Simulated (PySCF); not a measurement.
**C4H11NO2Si: a changed input and its effect**

System: C4H11NO2Si.
Method of run A: GIAO PBE0/pcSseg-1 NMR shielding, non-relativistic, gas phase (PySCF 2.14.0).

The geometry comes from this level: GFN2-xTB. Text and figures count atoms from 1; the logs count them from 0 in places.

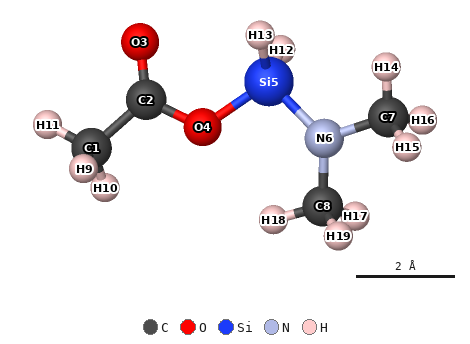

The input geometry (ball-and-stick view, seen at a tilt; atoms are numbered from 1 in the order of the input). Bond lengths as drawn: C–C 1.51 Å, C–H 1.09 to 1.10 Å, C–N 1.44 Å, C–O 1.20 to 1.32 Å, H–Si 1.46 to 1.47 Å, N–Si 1.71 Å and O–Si 1.66 Å.

### The input, run A
```
{"job": {"kind": "nmr", "xc": "PBE0", "basis": "pcSseg-1"}, "charge": 0, "multiplicity": 1}
C      3.358306    -0.676283    -0.130863
C      2.345364     0.393255     0.180770
O      2.615064     1.499806     0.564219
O      1.103340    -0.008557    -0.020943
Si    -0.164360     1.040982     0.226019
N     -1.478105     0.105033    -0.342324
C     -2.779951     0.713996    -0.409103
C     -1.543761    -1.336770    -0.286220
H      3.342884    -0.871326    -1.201298
H      3.091417    -1.595749     0.384610
H      4.349508    -0.349126     0.167616
H     -0.159077     1.403448     1.647266
H     -0.030816     2.201581    -0.646453
H     -2.673200     1.788882    -0.515333
H     -3.331810     0.323921    -1.268130
H     -3.367850     0.513504     0.494154
H     -2.109028    -1.679930     0.587765
H     -0.538175    -1.742231    -0.239588
H     -2.039554    -1.715188    -1.184461
```

The first line tells a small driver script what to run in PySCF; the rest is the geometry in Å.

Command:
```bash
OMP_NUM_THREADS=1 python <driver script> task.json out
```

Hardware: 1 CPU thread, shared host.

### Output (run A)
```
coarse grid: 16024 points
cycle   1  E = -652.9752543237  dE =  1.132e+00  |g| = 9.658e-01  |ddm| = 3.789e+00
cycle   2  E = -652.6839356036  dE =  2.913e-01  |g| = 1.593e+00  |ddm| = 1.691e+00
cycle   3  E = -653.1375773556  dE = -4.536e-01  |g| = 2.629e-01  |ddm| = 1.156e+00
cycle   4  E = -653.1496782331  dE = -1.210e-02  |g| = 8.219e-02  |ddm| = 2.123e-01
cycle   5  E = -653.1507385259  dE = -1.060e-03  |g| = 2.286e-02  |ddm| = 5.711e-02
cycle   6  E = -653.1508505070  dE = -1.120e-04  |g| = 3.965e-03  |ddm| = 1.707e-02
cycle   7  E = -653.1508537090  dE = -3.202e-06  |g| = 7.540e-04  |ddm| = 3.076e-03
final grid: 149264 points
cycle   8  E = -653.2156686683  dE = -2.207e-05  |g| = 1.332e-02  |ddm| = 2.418e-02
cycle   9  E = -653.2156221959  dE =  4.647e-05  |g| = 2.065e-02  |ddm| = 2.208e-02
cycle  10  E = -653.2157023547  dE = -8.016e-05  |g| = 2.825e-03  |ddm| = 1.394e-02
cycle  11  E = -653.2157038300  dE = -1.475e-06  |g| = 4.793e-04  |ddm| = 1.862e-03
cycle  12  E = -653.2157038677  dE = -3.772e-08  |g| = 1.362e-04  |ddm| = 3.623e-04
cycle  13  E = -653.2157038714  dE = -3.671e-09  |g| = 2.542e-05  |ddm| = 1.092e-04
cycle  14  E = -653.2157038715  dE = -1.362e-10  |g| = 4.868e-06  |ddm| = 3.044e-05
converged SCF energy = -653.2157038715

GIAO shielding tensors (ppm)
atom      isotropic    diamagn.    paramagn.     s11        s22        s33       span
  0 C      162.480     247.905     -85.425    139.471    154.191    193.779     54.308
  1 C       10.761     247.464    -236.703    -90.000     46.755     75.529    165.529
  2 O     -133.580     402.887    -536.467   -396.233   -241.405    236.898    633.132
  3 O      130.757     406.517    -275.760     -8.439    175.409    225.303    233.742
  4 Si     381.341     884.887    -503.546    351.397    376.212    416.413     65.015
  5 N      254.232     330.103     -75.871    220.887    263.839    277.971     57.084
  6 C      149.651     243.016     -93.365    123.473    138.982    186.499     63.025
  7 C      148.171     247.189     -99.018    124.584    134.030    185.897     61.313
  8 H       29.360      28.377       0.983     25.915     28.501     33.664      7.749
  9 H       29.482      29.229       0.253     25.623     29.289     33.535      7.912
 10 H       29.851      25.939       3.912     25.784     28.088     35.681      9.897
 11 H       26.489      32.729      -6.240     22.797     25.199     31.471      8.674
 12 H       26.663      32.979      -6.316     23.039     25.465     31.486      8.447
 13 H       29.058      29.461      -0.403     24.390     27.175     35.609     11.219
 14 H       29.211      28.372       0.839     24.665     26.733     36.234     11.568
 15 H       29.333      28.435       0.898     24.656     27.024     36.320     11.664
 16 H       29.444      31.048      -1.604     25.330     26.776     36.226     10.896
 17 H       28.355      33.156      -4.801     22.296     29.201     33.569     11.272
 18 H       29.316      30.849      -1.534     25.170     26.677     36.101     10.931
```

The input of run B differs as follows (lines with − go, lines with + come):
```diff
-"basis": "pcSseg-1"
+"basis": "ANO-RCC-VDZP"
+"pop": false
+"grid": 1
```

What does this change do to the results?

The total energy of run B is 24.7 kcal/mol lower, which measures the change of settings and not a stability. The dipole moment goes from 2.71 to 2.76 D. Of all shieldings, the largest change is that of Si5, by +58.6 ppm. The SCF takes 11 iterations against 14. The basis functions go from 198 to 171.

### Output (run B)
```
final grid: 69808 points
cycle   1  E = -653.0728045808  dE =  1.155e+00  |g| = 9.503e-01  |ddm| = 5.820e+00
cycle   2  E = -652.7546976253  dE =  3.181e-01  |g| = 1.608e+00  |ddm| = 2.048e+00
cycle   3  E = -653.2422953310  dE = -4.876e-01  |g| = 2.493e-01  |ddm| = 1.389e+00
cycle   4  E = -653.2537084090  dE = -1.141e-02  |g| = 8.274e-02  |ddm| = 2.696e-01
cycle   5  E = -653.2548853531  dE = -1.177e-03  |g| = 2.350e-02  |ddm| = 7.654e-02
cycle   6  E = -653.2550109265  dE = -1.256e-04  |g| = 3.491e-03  |ddm| = 2.139e-02
cycle   7  E = -653.2550135295  dE = -2.603e-06  |g| = 7.976e-04  |ddm| = 3.521e-03
cycle   8  E = -653.2550136517  dE = -1.223e-07  |g| = 3.427e-04  |ddm| = 1.042e-03
cycle   9  E = -653.2550136760  dE = -2.425e-08  |g| = 1.121e-04  |ddm| = 4.519e-04
cycle  10  E = -653.2550136787  dE = -2.701e-09  |g| = 2.521e-05  |ddm| = 1.486e-04
cycle  11  E = -653.2550136788  dE = -1.451e-10  |g| = 7.445e-06  |ddm| = 3.055e-05
converged SCF energy = -653.2550136788

GIAO shielding tensors (ppm)
atom      isotropic    diamagn.    paramagn.     s11        s22        s33       span
  0 C      168.636     243.353     -74.717    146.153    162.050    197.704     51.550
  1 C       17.860     246.084    -228.224    -79.089     50.843     81.825    160.914
  2 O     -101.684     401.120    -502.804   -366.505   -203.188    264.641    631.146
  3 O      133.009     394.796    -261.787     -4.777    176.326    227.476    232.253
  4 Si     439.959     894.436    -454.477    410.925    432.134    476.818     65.893
  5 N      249.914     315.850     -65.936    221.926    256.684    271.133     49.207
  6 C      154.383     237.553     -83.171    130.550    142.177    190.420     59.870
  7 C      153.169     240.718     -87.548    131.181    138.184    190.143     58.962
  8 H       29.623      29.926      -0.302     26.386     28.864     33.620      7.234
  9 H       29.705      30.893      -1.188     25.954     29.581     33.580      7.626
 10 H       29.967      26.589       3.379     26.102     28.492     35.308      9.206
 11 H       26.321      33.538      -7.216     22.633     25.152     31.179      8.546
 12 H       26.601      33.622      -7.022     22.916     25.586     31.300      8.383
 13 H       29.105      29.565      -0.460     24.516     27.421     35.378     10.862
 14 H       29.364      28.345       1.018     25.037     27.055     35.999     10.962
 15 H       29.423      28.559       0.864     24.908     27.225     36.134     11.226
 16 H       29.505      30.727      -1.221     25.621     26.868     36.028     10.407
 17 H       28.437      33.491      -5.054     22.491     29.533     33.288     10.796
 18 H       29.443      30.402      -0.959     25.551     26.862     35.917     10.366
```

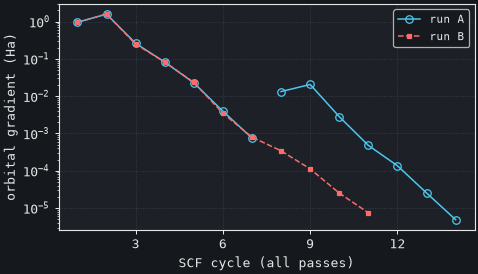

Convergence of the two runs: orbital gradient against the SCF cycle. A break in a curve parts two SCF passes (coarse and final grid). Run A takes 14 cycles in all, and run B takes 11.

### The two runs side by side

```tsv
quantity	run A	run B
outcome	converged	converged
total energy (hartree)	−653.215704	−653.255014
HOMO (eV)	−6.46	−6.44
LUMO (eV)	0.27	0.23
dipole moment (D)	2.71	2.76
shielding of C1 (ppm)	162.5	168.6
shielding of C2 (ppm)	10.8	17.9
shielding of O3 (ppm)	−133.6	−101.7
shielding of Si5 (ppm)	381.3	440.0
shielding of N6 (ppm)	254.2	249.9
shielding of C7 (ppm)	149.7	154.4
shielding of C8 (ppm)	148.2	153.2
SCF iterations	14	11
basis functions	198	171
wall time (shared host)	31 s	31 s
```

Hardware used for the timed runs behind this: one thread of Arm Neoverse V2. The machines were shared with other jobs.
